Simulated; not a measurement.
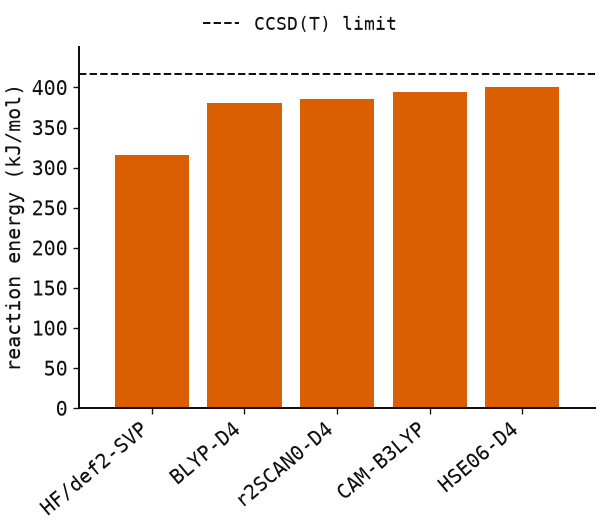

Electronic reaction energy of CH₆ClNOSi (C[Si](N)(O)Cl) → CH₃ ([CH3]) [doublet] + SiNH₃OCl (N[Si](O)Cl) [doublet] (SMILES in brackets) at several levels (functionals in def2-TZVPP unless a basis is named), isolated molecules at PBE0-D4 triple-zeta geometries, minima by their frequencies, no zero-point or thermal terms. The line is frozen-core CCSD(T) at the basis limit (MP2 extrapolated from triple and quadruple zeta, plus CCSD(T) less MP2 in a smaller set). No dispersion term is added to CAM-B3LYP. The distance of HF/def2-SVP to the limit includes basis error. The limit lies 8.3 kJ/mol from CCSD(T)/def2-TZVPP, so the line itself is uncertain by a part of that.

### What do zero-point energy and temperature add?

Zero-point change −20.9 kJ/mol; at 298.15 K and 1 bar the CCSD(T) limit plus thermal terms gives an enthalpy of reaction of 401.0 and a free energy of 352.0 kJ/mol (harmonic PBE0-D4 modes, ideal gas).

### Give the values.

| level | kJ/mol | less CCSD(T) limit |
| --- | --- | --- |
| HF/def2-SVP | 316.0 | −100.5 |
| BLYP-D4 | 381.1 | −35.4 |
| r2SCAN0-D4 | 385.3 | −31.3 |
| CAM-B3LYP | 394.3 | −22.3 |
| HSE06-D4 | 400.4 | −16.1 |
| CCSD(T) limit | 416.5 | 0.0 |
